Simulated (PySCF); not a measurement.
**NMR shielding calculation, with input and output: C8H18O2S**

C8H18O2S, computed with GIAO KT3/6-31G* NMR shielding, non-relativistic, gas phase (PySCF 2.14.0).

The geometry comes from this level: GFN2-xTB. Figures and captions count atoms from 1; the log counts them from 0 in places.

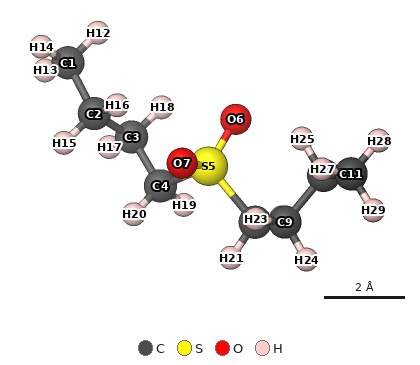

**Figure 1.** The structure (ball-and-stick view, seen at a tilt; atoms are numbered from 1 in the order of the input). Bond lengths as drawn: C–C 1.52 to 1.53 Å, C–H 1.09 Å, C–S 1.83 Å and O–S 1.44 Å.

### Input file
```
{"job": {"xc": "KT3", "basis": "6-31G*", "kind": "nmr", "pop": false}, "charge": 0, "multiplicity": 1}
C     -4.383406     0.892175    -0.316805
C     -3.148415     0.542669     0.503903
C     -2.647639    -0.865203     0.189512
C     -1.374233    -1.192931     0.945524
S      0.008947    -0.189652     0.281036
O     -0.075387    -0.204655    -1.155275
O      0.022049     1.095621     0.927742
C      1.500546    -1.112766     0.814089
C      2.704488    -0.190264     0.792577
C      3.107235     0.187029    -0.631238
C      4.268094     1.173564    -0.638999
H     -4.154978     0.854485    -1.379130
H     -5.190919     0.191065    -0.113598
H     -4.729327     1.894046    -0.075751
H     -3.384694     0.613657     1.568486
H     -2.350483     1.254336     0.291467
H     -3.422000    -1.598197     0.433595
H     -2.430154    -0.939509    -0.878094
H     -1.078012    -2.229331     0.803242
H     -1.445927    -0.954910     2.003149
H      1.282210    -1.464247     1.819588
H      1.605368    -1.949126     0.128560
H      2.440780     0.715088     1.343489
H      3.545989    -0.668749     1.302071
H      2.245846     0.625885    -1.134982
H      3.390509    -0.715209    -1.178837
H      3.990156     2.088925    -0.122331
H      4.546031     1.426150    -1.658962
H      5.137418     0.748005    -0.140909
```

The first line tells a small driver script what to run in PySCF; the rest is the geometry in Å.

Hardware: 1 CPU thread, shared host.

Command:
```bash
OMP_NUM_THREADS=1 python <driver script> task.json out
```

### The program's output
```
coarse grid: 23648 points
cycle   1  E = -873.9920817790  dE =  1.516e+00  |g| = 1.356e+00  |ddm| = 4.889e+00
cycle   2  E = -872.2501091747  dE =  1.742e+00  |g| = 3.141e+00  |ddm| = 5.487e+00
cycle   3  E = -874.3350400292  dE = -2.085e+00  |g| = 4.603e-01  |ddm| = 4.616e+00
cycle   4  E = -874.3875025161  dE = -5.246e-02  |g| = 1.612e-01  |ddm| = 7.297e-01
cycle   5  E = -874.3935647047  dE = -6.062e-03  |g| = 3.511e-02  |ddm| = 1.692e-01
cycle   6  E = -874.3938682174  dE = -3.035e-04  |g| = 9.513e-03  |ddm| = 5.312e-02
cycle   7  E = -874.3938917697  dE = -2.355e-05  |g| = 2.407e-03  |ddm| = 1.415e-02
cycle   8  E = -874.3938926434  dE = -8.737e-07  |g| = 1.449e-03  |ddm| = 3.408e-03
final grid: 220528 points
cycle   9  E = -874.1937747537  dE = -1.563e-04  |g| = 1.776e-02  |ddm| = 6.140e-02
cycle  10  E = -874.1935234269  dE =  2.513e-04  |g| = 3.935e-02  |ddm| = 6.055e-02
cycle  11  E = -874.1938329286  dE = -3.095e-04  |g| = 3.555e-03  |ddm| = 4.458e-02
cycle  12  E = -874.1938358014  dE = -2.873e-06  |g| = 9.423e-04  |ddm| = 4.482e-03
cycle  13  E = -874.1938359807  dE = -1.793e-07  |g| = 2.937e-04  |ddm| = 1.226e-03
cycle  14  E = -874.1938360001  dE = -1.948e-08  |g| = 5.583e-05  |ddm| = 4.028e-04
cycle  15  E = -874.1938360009  dE = -7.788e-10  |g| = 1.201e-05  |ddm| = 7.365e-05
```

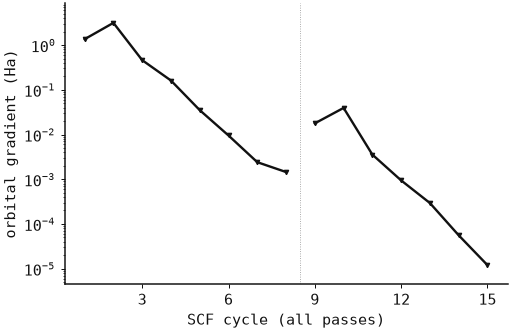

**Figure 2.** Convergence of the self-consistent field: orbital gradient against the SCF cycle. The dotted line marks the change from a coarse to the final integration grid. The first 8 cycles use a coarse grid, the final grid takes over at cycle 9, and the field converges after 15 cycles in all.

```
converged SCF energy = -874.1938360009

GIAO shielding tensors (ppm)
atom      isotropic    diamagn.    paramagn.     s11        s22        s33       span
  0 C      176.160     245.583     -69.423    166.155    169.537    192.789     26.633
  1 C      167.031     248.249     -81.218    154.573    167.857    178.663     24.090
  2 C      166.418     246.890     -80.473    152.590    163.529    183.134     30.545
  3 C      137.776     260.851    -123.076    116.444    127.285    169.598     53.154
  4 S      266.884    1051.492    -784.608    127.899    262.492    410.260    282.361
  5 O      149.678     402.807    -253.129     93.017    122.114    233.903    140.887
  6 O      149.616     401.977    -252.361     92.967    122.072    233.810    140.843
  7 C      137.778     260.850    -123.072    116.423    127.289    169.621     53.199
  8 C      166.382     246.533     -80.151    152.517    163.495    183.134     30.616
  9 C      167.041     248.527     -81.486    154.612    167.840    178.672     24.060
 10 C      176.156     245.505     -69.348    166.144    169.526    192.799     26.654
 11 H       31.523      29.140       2.383     27.345     30.624     36.600      9.255
 12 H       31.731      28.376       3.356     27.922     29.822     37.449      9.527
 13 H       31.316      28.105       3.211     26.873     28.933     38.142     11.269
 14 H       31.113      32.225      -1.111     26.358     31.472     35.510      9.152
 15 H       29.956      31.676      -1.720     23.037     31.037     35.794     12.757
 16 H       31.028      31.719      -0.691     25.903     30.605     36.576     10.673
 17 H       30.159      32.067      -1.908     26.195     31.381     32.901      6.706
 18 H       30.057      34.175      -4.118     25.469     31.205     33.497      8.029
 19 H       30.068      34.340      -4.272     26.686     30.754     32.764      6.078
 20 H       30.058      33.960      -3.903     25.468     31.211     33.495      8.027
 21 H       30.067      34.574      -4.506     26.682     30.759     32.761      6.078
 22 H       30.158      31.914      -1.756     26.191     31.386     32.897      6.706
 23 H       31.026      31.552      -0.526     25.899     30.612     36.568     10.669
 24 H       29.961      31.864      -1.902     23.057     31.050     35.777     12.720
 25 H       31.113      32.433      -1.321     26.359     31.467     35.512      9.153
 26 H       31.524      29.056       2.468     27.347     30.625     36.600      9.254
 27 H       31.317      28.176       3.141     26.874     28.932     38.145     11.272
 28 H       31.732      28.347       3.385     27.924     29.825     37.447      9.522
```

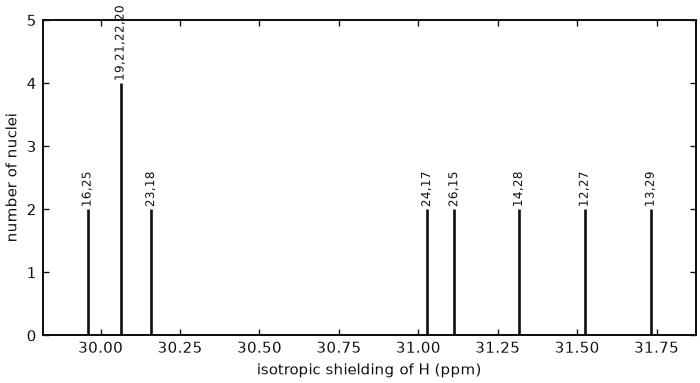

**Figure 3.** Isotropic shieldings of the hydrogen nuclei in this fixed geometry, labelled by atom number; shielding grows to the right, so chemical shift grows to the left. The least shielded is H16 (30.0 ppm), the most shielded H29 (31.7 ppm).

### Results in brief

- outcome: converged
- total energy: −874.193836 hartree
- HOMO: −6.44 eV
- LUMO: 0.77 eV
- dipole moment: 3.56 D
- isotropic shielding, C: 137.8 to 176.2 ppm
- isotropic shielding, S: 266.9 ppm
- isotropic shielding, O: 149.6 to 149.7 ppm
- isotropic shielding, H: 30.0 to 31.7 ppm
- wall time: 74 s
- peak memory: 0.86 GiB

Hardware used: one thread of Intel Xeon Platinum 8488C. The machine was shared with other jobs.
